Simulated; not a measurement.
# Where the states of liquid Zn₃₆S₂₂Te₁₄ at 1800 K lie

Liquid Zn₃₆S₂₂Te₁₄ at 1800 K. The cell, 72 atoms, is a snapshot of molecular dynamics with a classical force field. Calculated with the PBE functional (a plane-wave cutoff of 420 eV and the Γ point alone). The curves show what each element contributes.

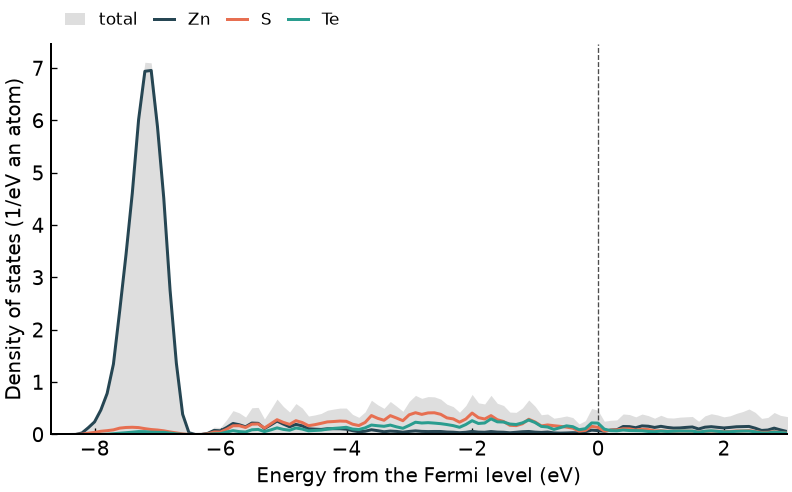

There is no gap: within half an eV of the Fermi level the cell has 0.33 states per eV and atom on average, a mix of Te p (40 %), S p (35 %) and Zn s (25 %). Spin–orbit coupling is left out. Another cell of the same composition would give a somewhat different curve.

Run time: 55 s on 4 threads of Arm Neoverse V1, shared host (SCF and DOS, PBE, Zn18Te7S11, 72 atoms, k-mesh 1×1×1, cutoff 420 eV).
